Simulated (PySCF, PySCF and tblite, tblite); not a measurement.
# C6H7NO2S: a path driven as pyramidal inversion, and NMR exchange

Aim: the barrier and rate of pyramidal inversion in C6H7NO2S (`C=Cc1coc([S@](C)=O)n1`), and what it does to NMR lines.

Programs: PySCF 2.14.0 with density-fitted response routines of our own, and tblite 0.8.0. All values are computed, except where a source is named. Atoms count from 0 throughout.

## 1. The molecule as given

17 atoms, charge 0, multiplicity 1; geometry from: force field or distance geometry start.

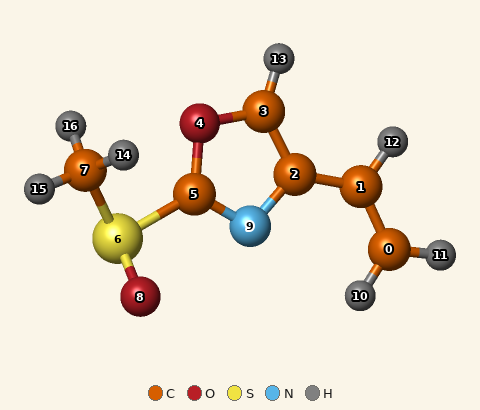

The starting geometry (carbon orange, oxygen red, sulfur yellow, nitrogen blue, hydrogen grey), atoms numbered.

## 2. GFN2-xTB relaxation, start minimum

Job settings and geometry (Å):

```
{"job": {"xc": "GFN2-xTB", "basis": "xTB", "kind": "relax"}, "charge": 0, "multiplicity": 1}
C      3.501400    -0.390500    -0.004400
C      2.654100     0.599100     0.356000
C      1.260500     0.570200     0.186800
C      0.352200     1.549700     0.539900
O     -0.889400     1.113200     0.191100
C     -0.675800    -0.122200    -0.385500
S     -2.008000    -1.140100    -1.079200
C     -3.339300    -0.471900    -0.057200
O     -1.763700    -2.563800    -0.639400
N      0.598600    -0.473300    -0.410700
H      3.120500    -1.293500    -0.482700
H      4.557000    -0.312600     0.168400
H      3.084100     1.473700     0.851900
H      0.415800     2.506400     1.026700
H     -3.104600    -0.569200     1.001000
H     -4.259300    -1.040200    -0.262200
H     -3.511100     0.576900    -0.309200
```

The run is started by

```sh
$ OMP_NUM_THREADS=1 python ens_run.py task.json out
```

One launch serves the whole session.

Log:

```text
step      E/eV     max force
  0    -833.82595    2.682
  1    -833.99758    1.398
  2    -834.03781    0.488
  3    -834.04624    0.377
  4    -834.05181    0.210
  5    -834.05506    0.143
  6    -834.05706    0.125
  7    -834.05869    0.077
  8    -834.05970    0.064
  9    -834.06046    0.080
 10    -834.06116    0.097
 11    -834.06189    0.066
 12    -834.06257    0.073
 13    -834.06317    0.055
 14    -834.06373    0.065
 15    -834.06425    0.066
 16    -834.06473    0.063
 17    -834.06524    0.069
 18    -834.06586    0.078
 19    -834.06657    0.084
 20    -834.06715    0.056
 21    -834.06752    0.037
 22    -834.06777    0.032
 23    -834.06798    0.035
 24    -834.06813    0.028
 25    -834.06823    0.027
 26    -834.06831    0.027
 27    -834.06839    0.027
 28    -834.06848    0.027
 29    -834.06856    0.022
 30    -834.06861    0.018
 31    -834.06867    0.018
 32    -834.06873    0.021
 33    -834.06877    0.015
 34    -834.06880    0.012
 35    -834.06883    0.012
 36    -834.06886    0.020
 37    -834.06891    0.028
 38    -834.06896    0.026
 39    -834.06900    0.017
 40    -834.06904    0.014
 41    -834.06909    0.018
 42    -834.06915    0.026
 43    -834.06922    0.027
 44    -834.06930    0.023
 45    -834.06937    0.023
 46    -834.06943    0.016
 47    -834.06948    0.016
 48    -834.06951    0.016
 49    -834.06955    0.019
 50    -834.06959    0.016
 51    -834.06962    0.016
 52    -834.06966    0.016
 53    -834.06969    0.016
 54    -834.06973    0.018
 55    -834.06976    0.017
 56    -834.06979    0.012
 57    -834.06981    0.011
 58    -834.06984    0.016
 59    -834.06988    0.019
 60    -834.06993    0.018
 61    -834.06999    0.015
 62    -834.07004    0.016
 63    -834.07008    0.015
 64    -834.07012    0.015
 65    -834.07017    0.019
 66    -834.07022    0.020
 67    -834.07028    0.020
 68    -834.07037    0.027
 69    -834.07049    0.030
 70    -834.07061    0.034
 71    -834.07073    0.030
 72    -834.07083    0.026
 73    -834.07093    0.024
 74    -834.07104    0.024
 75    -834.07113    0.044
 76    -834.07109    0.056
 77    -834.07132    0.031
 78    -834.07142    0.026
 79    -834.07174    0.038
 80    -834.07182    0.031
 81    -834.07192    0.030
 82    -834.07202    0.028
 83    -834.07209    0.021
 84    -834.07218    0.027
 85    -834.07227    0.026
 86    -834.07234    0.023
 87    -834.07244    0.024
 88    -834.07256    0.032
 89    -834.07274    0.035
 90    -834.07300    0.036
 91    -834.07338    0.047
 92    -834.07390    0.071
 93    -834.07461    0.083
 94    -834.07558    0.081
 95    -834.07655    0.090
 96    -834.07458    0.408
 97    -834.07801    0.056
 98    -834.07859    0.044
 99    -834.07924    0.145
100    -834.07977    0.040
101    -834.08002    0.039
102    -834.08082    0.095
103    -834.08116    0.035
104    -834.08141    0.036
105    -834.08177    0.046
106    -834.08217    0.049
107    -834.08271    0.051
108    -834.08326    0.063
109    -834.08370    0.066
110    -834.08398    0.107
111    -834.08453    0.089
112    -834.08496    0.043
113    -834.08555    0.058
114    -834.08552    0.263
115    -834.08679    0.075
116    -834.08731    0.049
117    -834.08692    0.265
118    -834.08855    0.057
119    -834.08900    0.058
120    -834.08828    0.272
121    -834.09021    0.049
122    -834.09070    0.045
123    -834.09126    0.242
124    -834.09217    0.060
125    -834.09260    0.053
126    -834.09388    0.132
127    -834.09441    0.079
128    -834.09491    0.057
129    -834.09554    0.073
130    -834.09585    0.055
131    -834.09611    0.031
132    -834.09626    0.023
133    -834.09634    0.024
134    -834.09642    0.024
135    -834.09649    0.023
136    -834.09655    0.021
137    -834.09663    0.023
138    -834.09672    0.022
139    -834.09685    0.025
140    -834.09702    0.035
141    -834.09723    0.038
142    -834.09749    0.048
143    -834.09777    0.075
144    -834.09806    0.055
145    -834.09841    0.110
146    -834.09888    0.112
147    -834.09964    0.098
148    -834.10028    0.115
149    -834.10122    0.135
150    -834.10060    0.132
151    -834.10248    0.135
152    -834.10287    0.071
153    -834.10334    0.081
154    -834.10285    0.305
155    -834.10510    0.077
156    -834.10602    0.064
157    -834.10055    0.549
158    -834.10787    0.044
159    -834.10880    0.043
160    -834.10209    0.520
161    -834.11008    0.049
162    -834.11087    0.049
163    -834.10250    0.614
164    -834.11200    0.056
165    -834.11270    0.055
166    -834.10830    0.431
167    -834.11393    0.054
168    -834.11456    0.071
169    -834.11398    0.251
170    -834.11595    0.095
171    -834.11649    0.079
172    -834.11726    0.294
173    -834.11890    0.078
174    -834.11960    0.048
175    -834.12051    0.099
176    -834.12116    0.065
177    -834.12152    0.055
178    -834.12229    0.062
179    -834.12279    0.049
180    -834.12316    0.050
181    -834.12369    0.050
182    -834.12408    0.055
183    -834.12479    0.085
184    -834.12544    0.067
185    -834.12656    0.063
186    -834.12786    0.091
187    -834.12946    0.103
188    -834.13112    0.161
189    -834.13194    0.219
190    -834.13417    0.134
191    -834.13547    0.108
192    -834.13717    0.119
193    -834.13865    0.176
194    -834.14032    0.130
195    -834.14200    0.093
196    -834.14343    0.080
197    -834.14379    0.183
198    -834.14583    0.095
199    -834.14711    0.077
200    -834.15011    0.137
201    -834.15101    0.259
202    -834.15283    0.140
203    -834.15527    0.124
204    -834.15668    0.112
205    -834.15781    0.166
206    -834.15917    0.094
207    -834.16031    0.095
208    -834.16110    0.077
209    -834.16201    0.055
210    -834.16223    0.106
211    -834.16274    0.049
212    -834.16298    0.052
213    -834.16319    0.039
214    -834.16337    0.038
215    -834.16350    0.035
216    -834.16372    0.029
217    -834.16390    0.026
218    -834.16404    0.029
219    -834.16413    0.027
220    -834.16419    0.024
221    -834.16424    0.027
222    -834.16428    0.020
223    -834.16434    0.024
224    -834.16439    0.021
225    -834.16445    0.021
226    -834.16453    0.023
227    -834.16459    0.020
228    -834.16466    0.018
229    -834.16475    0.022
230    -834.16486    0.029
231    -834.16500    0.035
232    -834.16517    0.038
233    -834.16541    0.040
234    -834.16582    0.056
235    -834.16617    0.049
236    -834.16651    0.098
237    -834.16685    0.050
238    -834.16722    0.048
239    -834.16757    0.047
240    -834.16786    0.048
241    -834.16838    0.069
242    -834.16866    0.084
243    -834.16819    0.257
244    -834.16946    0.041
245    -834.16976    0.031
246    -834.16834    0.254
247    -834.17026    0.040
248    -834.17048    0.025
249    -834.17079    0.081
250    -834.17097    0.052
251    -834.17142    0.050
252    -834.17179    0.047
253    -834.17208    0.043
254    -834.17223    0.073
255    -834.17259    0.062
256    -834.17310    0.057
257    -834.17352    0.049
258    -834.17396    0.052
259    -834.17422    0.081
260    -834.17446    0.067
261    -834.17475    0.132
262    -834.17521    0.053
263    -834.17550    0.035
264    -834.17594    0.079
265    -834.17614    0.047
266    -834.17632    0.036
267    -834.17647    0.045
268    -834.17660    0.029
269    -834.17669    0.027
270    -834.17678    0.033
271    -834.17688    0.029
272    -834.17696    0.023
273    -834.17706    0.027
274    -834.17714    0.018
275    -834.17720    0.023
276    -834.17725    0.019
277    -834.17726    0.030
278    -834.17732    0.014
279    -834.17735    0.015
280    -834.17739    0.017
281    -834.17741    0.015
282    -834.17743    0.011
283    -834.17745    0.010
284    -834.17748    0.012
285    -834.17750    0.015
286    -834.17753    0.018
287    -834.17757    0.013
288    -834.17761    0.013
289    -834.17765    0.013
290    -834.17769    0.012
291    -834.17773    0.014
292    -834.17777    0.020
293    -834.17780    0.013
294    -834.17783    0.009
295    -834.17784    0.008
296    -834.17787    0.010
297    -834.17789    0.010
298    -834.17792    0.009
299    -834.17794    0.009
300    -834.17797    0.010
301    -834.17799    0.011
302    -834.17800    0.009
303    -834.17801    0.008
304    -834.17802    0.009
305    -834.17803    0.008
306    -834.17804    0.009
307    -834.17804    0.007
308    -834.17805    0.005
309    -834.17806    0.006
310    -834.17807    0.005
311    -834.17807    0.004
312    -834.17807    0.004
313    -834.17808    0.004
314    -834.17808    0.003
315    -834.17808    0.002
```

It took 3.9 s on 1 thread of Arm Neoverse N1, shared host.

Relaxing gained 0.352 eV and moved the atoms by 1.69 Å on average (rms).

## 3. Relaxed scan, inversion

Job settings and geometry (Å):

```
{"job": {"xc": "GFN2-xTB", "basis": "xTB", "coordinate": [["t", [8, 5, 7, 6], 0.3333333333333333], ["t", [5, 7, 8, 6], 0.3333333333333333], ["t", [7, 8, 5, 6], 0.3333333333333333]], "kind": "drive"}, "charge": 0, "multiplicity": 1}
C      2.719451    -0.324441     1.370810
C      2.442086     0.566737     0.428141
C      1.106803     0.797150    -0.073288
C      0.684002     1.683080    -1.031368
O     -0.649119     1.546877    -1.177144
C     -0.989977     0.577430    -0.318669
S     -2.748230     0.147676    -0.131893
C     -2.375426    -1.633046     0.170216
O     -3.325203     0.241917    -1.467797
N      0.001023     0.108324     0.367552
H      1.937695    -0.921645     1.807110
H      3.722206    -0.479647     1.728127
H      3.211310     1.177793    -0.023519
H      1.189735     2.403330    -1.639814
H     -1.985458    -2.071920    -0.741143
H     -3.300669    -2.123505     0.454097
H     -1.647227    -1.684080     0.969950
```

Log:

```text
point  coordinate     E/eV
  0    -38.100     -834.05152
  1    -29.800     -833.66574
  2    -20.200     -833.06216
  3     -8.900     -832.26597
  4     20.200     -833.05949
  5     29.700     -833.66055
  6     38.000     -834.04469
  7     44.700     -834.17105
```

Run time: 4.8 s. Hardware: 1 thread of Arm Neoverse N1, shared host.

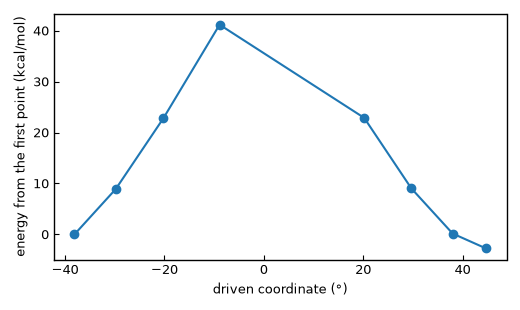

Energy along the scan.

## 4. Nudged elastic band, leg 1

The job, as its differences from that of step 3:

```diff
@@ -1,2 +1,2 @@
-{"job": {"xc": "GFN2-xTB", "basis": "xTB", "coordinate": [["t", [8, 5, 7, 6], 0.3333333333333333], ["t", [5, 7, 8, 6], 0.3333333333333333], ["t", [7, 8, 5, 6], 0.3333333333333333]], "kind": "drive"}, "charge": 0, "multiplicity": 1}
+{"job": {"xc": "GFN2-xTB", "basis": "xTB", "kind": "neb"}, "charge": 0, "multiplicity": 1}
 C      2.719451    -0.324441     1.370810
```

Log:

```text
image   E - E0 / eV
  0       0.0000
  1       0.1676
  2      11.4270
  3       0.0711
  4       0.0368
  5       0.0105
  6       0.0001
```

Wall time 13 s (1 thread of Arm Neoverse N1, shared host); peak memory 0.2 GiB.

The run did not converge, so its numbers are no properties of the molecule.

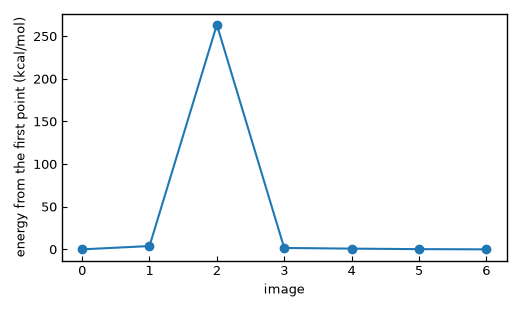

Energy along the band.

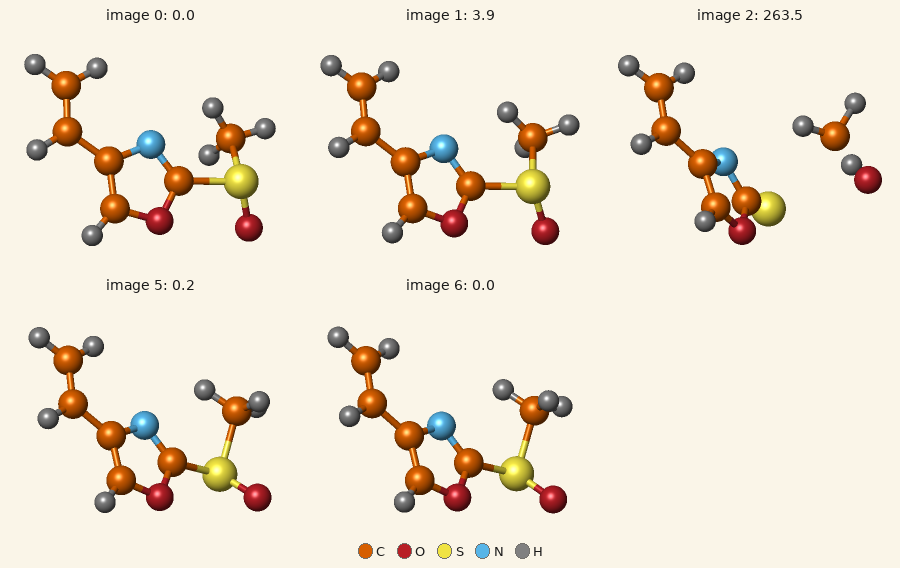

Images along the band, with energies in kcal/mol.

## 5. Saddle search, leg 1

Job settings and geometry (Å):

```
{"job": {"xc": "GFN2-xTB", "basis": "xTB", "kind": "saddle"}, "charge": 0, "multiplicity": 1}
C      2.784017    -0.305697     1.290475
C      2.490192     0.693853     0.469342
C      1.215362     0.823232    -0.197330
C      0.759246     1.849461    -0.978118
O     -0.508975     1.558623    -1.377957
C     -0.755570     0.370190    -0.812312
S     -2.419910    -0.162375    -0.619893
C     -2.588926    -1.802209     0.227971
O     -3.533350     0.457670    -1.366491
N      0.216294    -0.125601    -0.112476
H      2.065353    -1.081929     1.485654
H      3.734920    -0.370046     1.788850
H      3.193720     1.488418     0.263423
H      1.184169     2.775979    -1.300414
H     -2.598292    -2.683353    -0.408581
H     -3.516465    -1.700379     0.774696
H     -1.721786    -1.785837     0.873162
```

Log:

```text
step      E/eV     max force
  0    -832.26597   4.5690
  1    -831.96485   3.6705
  2    -831.73056   1.6256
  3    -831.78797   0.3647
  4    -831.82956   0.4367
  5    -831.84244   0.4237
  6    -831.86018   0.0917
  7    -831.86527   0.0897
  8    -831.86614   0.0622
  9    -831.86626   0.0310
 10    -831.86617   0.0361
 11    -831.86640   0.0032
lowest wavenumbers (cm-1): -839.9 62.8 81.3 115.3 130.8 149.8
```

Run time: 7.7 s. Hardware: 1 thread of Arm Neoverse N1, shared host; peak memory 0.2 GiB.

Point group Cs; 1 imaginary mode, 840i cm⁻¹, carried by S6, C5, O8, C7. Steps downhill from it reached both ends.

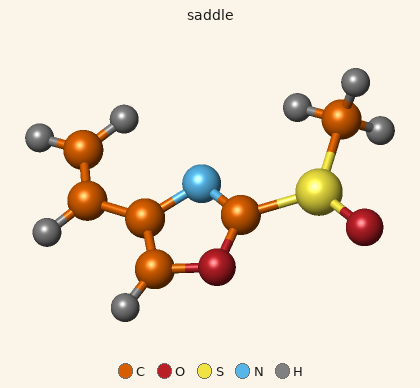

The saddle point.

(Part 1 of 2 ends here.)
